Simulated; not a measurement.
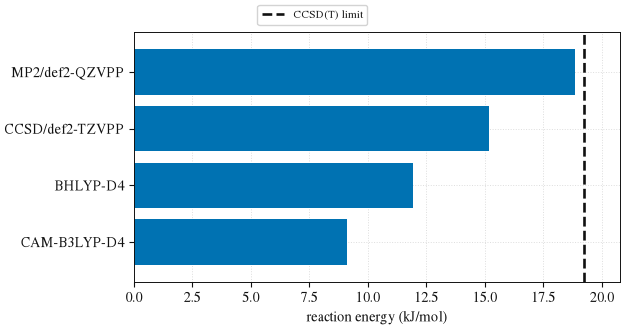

Electronic reaction energy of GaBSiH₆ ([SiH3][BH][GaH2]) + BH₃O (BO) → B₂SiH₆O (OBB[SiH3]) + GaH₃ ([GaH3]) (SMILES in brackets) at several levels (functionals in def2-TZVPP unless a basis is named), isolated molecules at PBE0-D4 triple-zeta geometries, minima by their frequencies, no zero-point or thermal terms. The line is frozen-core CCSD(T) at the basis limit (MP2 extrapolated from triple and quadruple zeta, plus CCSD(T) less MP2 in a smaller set). The distance of MP2/def2-QZVPP and CCSD/def2-TZVPP to the limit includes basis error.

What range do the values span, the line included?

From 9.1 kJ/mol (CAM-B3LYP-D4) to 19.3 kJ/mol (CCSD(T) limit).

Give the values.

| level | kJ/mol | less CCSD(T) limit |
| --- | --- | --- |
| MP2/def2-QZVPP | 18.9 | −0.4 |
| CCSD/def2-TZVPP | 15.2 | −4.1 |
| BHLYP-D4 | 11.9 | −7.3 |
| CAM-B3LYP-D4 | 9.1 | −10.1 |
| CCSD(T) limit | 19.3 | 0.0 |

Note: no scalar relativity up to krypton; outer-core shells are correlated without core-valence functions, which makes the correlated values less sure; one conformer of each flexible molecule.
